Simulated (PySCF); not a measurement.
**Run report: C6H8O2, NMR shielding calculation**

C6H8O2, SMILES C#CC(=O)OC(C)C, computed with GIAO X3LYP/6-311G** NMR shielding, non-relativistic, gas phase (PySCF 2.14.0).

The geometry comes from this level: GFN2-xTB. It belongs to a series of runs on one base structure; here: X3LYP/6-311G**; damp 0.1. Figures and captions count atoms from 1; the log counts them from 0 in places.

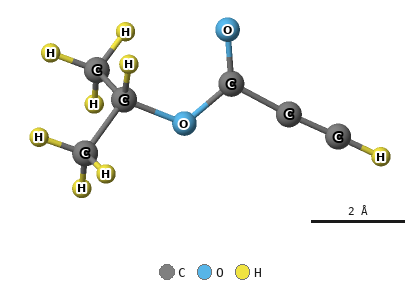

**Figure 1.** The structure as given in the input (ball-and-stick view, seen at a tilt).

### Results in brief

```csv
quantity,value
outcome,converged
total energy,−383.776707 hartree
HOMO,−7.89 eV
LUMO,−1.24 eV
dipole moment,1.92 D
"isotropic shielding, C",29.0 to 162.6 ppm
"isotropic shielding, O",−115.5 to 86.3 ppm
"isotropic shielding, H",26.9 to 31.2 ppm
hardware,"1 CPU thread, shared host"
wall time,69 s
peak memory,1 GiB
```

### Notes

Settings noted for this run: X3LYP/6-311G**; damp 0.1.

### Input file
```
{"job": {"kind": "nmr", "xc": "X3LYP", "basis": "6-311G**", "pop": false, "scf": {"damp": 0.1}}, "charge": 0, "multiplicity": 1}
C      3.801102    -0.763378    -0.460310
C      2.715205    -0.542657    -0.001336
C      1.447692    -0.255695     0.633897
O      1.331832     0.004153     1.804280
O      0.452712    -0.325491    -0.248055
C     -0.872262    -0.051978     0.237179
C     -1.843744    -0.761476    -0.693992
C     -1.105134     1.455118     0.269870
H      4.744845    -0.960784    -0.877988
H     -0.948527    -0.455185     1.256229
H     -1.644053    -1.829709    -0.710014
H     -1.736826    -0.372343    -1.703247
H     -2.862347    -0.596960    -0.354470
H     -0.399088     1.928857     0.948062
H     -0.974820     1.873511    -0.725916
H     -2.114182     1.662963     0.614401
```

The first line tells a small driver script what to run in PySCF; the rest is the geometry in Å.

Command:
```bash
OMP_NUM_THREADS=1 python <driver script> task.json out
```

### The program's output
```
damping 0.10 in the first 6 cycles
final grid: 132640 points
cycle   1  E = -383.5742333746  dE =  1.239e+00  |g| = 1.035e+00  |ddm| = 3.485e+00
cycle   2  E = -383.2980854087  dE =  2.761e-01  |g| = 1.610e+00  |ddm| = 2.091e+00
cycle   3  E = -382.9054825268  dE =  3.926e-01  |g| = 2.276e+00  |ddm| = 2.482e+00
cycle   4  E = -380.2144940896  dE =  2.691e+00  |g| = 3.702e+00  |ddm| = 5.667e+00
cycle   5  E = -375.2423297755  dE =  4.972e+00  |g| = 6.169e+00  |ddm| = 1.753e+01
cycle   6  E = -338.5992509755  dE =  3.664e+01  |g| = 1.040e+01  |ddm| = 2.440e+01
cycle   7  E = -283.3765257004  dE =  5.522e+01  |g| = 1.514e+01  |ddm| = 5.887e+01
cycle   8  E = -353.6134230021  dE = -7.024e+01  |g| = 7.787e+00  |ddm| = 6.880e+01
cycle   9  E = -335.2833967589  dE =  1.833e+01  |g| = 9.482e+00  |ddm| = 6.312e+01
cycle  10  E = -380.7794100659  dE = -4.550e+01  |g| = 3.112e+00  |ddm| = 7.094e+01
cycle  11  E = -381.6331429435  dE = -8.537e-01  |g| = 2.942e+00  |ddm| = 4.845e+00
cycle  12  E = -383.3026553979  dE = -1.670e+00  |g| = 1.493e+00  |ddm| = 2.731e+00
cycle  13  E = -383.7217517378  dE = -4.191e-01  |g| = 5.022e-01  |ddm| = 1.639e+00
cycle  14  E = -383.7404746069  dE = -1.872e-02  |g| = 3.815e-01  |ddm| = 6.485e-01
cycle  15  E = -383.7719989691  dE = -3.152e-02  |g| = 1.361e-01  |ddm| = 2.806e-01
cycle  16  E = -383.7764846018  dE = -4.486e-03  |g| = 3.393e-02  |ddm| = 1.041e-01
cycle  17  E = -383.7766698619  dE = -1.853e-04  |g| = 1.284e-02  |ddm| = 3.045e-02
cycle  18  E = -383.7767055309  dE = -3.567e-05  |g| = 2.679e-03  |ddm| = 1.068e-02
cycle  19  E = -383.7767068632  dE = -1.332e-06  |g| = 1.097e-03  |ddm| = 2.571e-03
cycle  20  E = -383.7767071152  dE = -2.519e-07  |g| = 2.228e-04  |ddm| = 1.094e-03
cycle  21  E = -383.7767071222  dE = -6.983e-09  |g| = 1.765e-04  |ddm| = 3.675e-04
cycle  22  E = -383.7767071292  dE = -7.090e-09  |g| = 1.159e-05  |ddm| = 1.517e-04
cycle  23  E = -383.7767071293  dE = -3.570e-11  |g| = 6.181e-06  |ddm| = 2.016e-05
converged SCF energy = -383.7767071293

GIAO shielding tensors (ppm)
atom      isotropic    diamagn.    paramagn.     s11        s22        s33       span
  0 C      108.199     259.347    -151.149     35.619     51.901    237.076    201.457
  1 C      107.088     263.985    -156.896      6.703     21.441    293.122    286.419
  2 C       29.036     249.352    -220.316    -71.439     72.653     85.895    157.334
  3 O     -115.519     399.818    -515.337   -402.677   -245.819    301.938    704.614
  4 O       86.334     398.273    -311.939    -83.580    166.315    176.266    259.846
  5 C      113.961     243.498    -129.537     76.253    112.862    152.768     76.515
  6 C      161.887     244.703     -82.816    144.335    154.844    186.482     42.147
  7 C      162.598     246.239     -83.641    142.904    157.409    187.481     44.577
  8 H       30.212      31.010      -0.798     25.757     26.051     38.829     13.073
  9 H       26.926      32.273      -5.347     24.455     27.532     28.792      4.337
 10 H       30.758      30.051       0.706     26.825     28.605     36.843     10.018
 11 H       30.847      30.504       0.342     28.045     29.285     35.210      7.165
 12 H       31.110      29.880       1.229     27.160     29.157     37.012      9.852
 13 H       30.357      31.003      -0.647     25.670     30.115     35.286      9.617
 14 H       31.222      31.069       0.153     28.621     29.341     35.705      7.084
 15 H       31.247      30.511       0.736     27.361     29.035     37.343      9.982
```

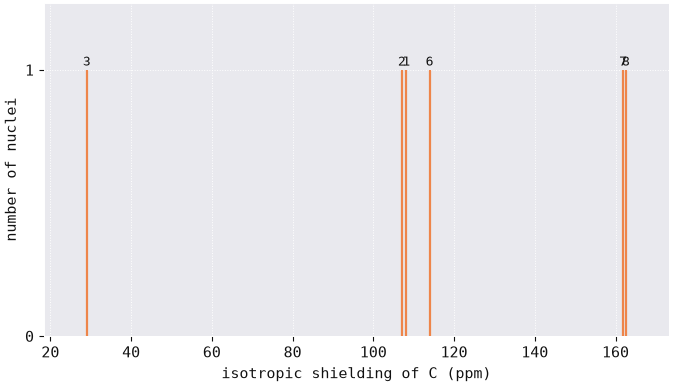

**Figure 2.** Isotropic shieldings of the carbon nuclei in this fixed geometry, labelled by atom number; shielding grows to the right, so chemical shift grows to the left. The least shielded is C3 (29.0 ppm), the most shielded C8 (162.6 ppm).

Hardware: one thread of Arm Neoverse N1. The machine was shared with other jobs.
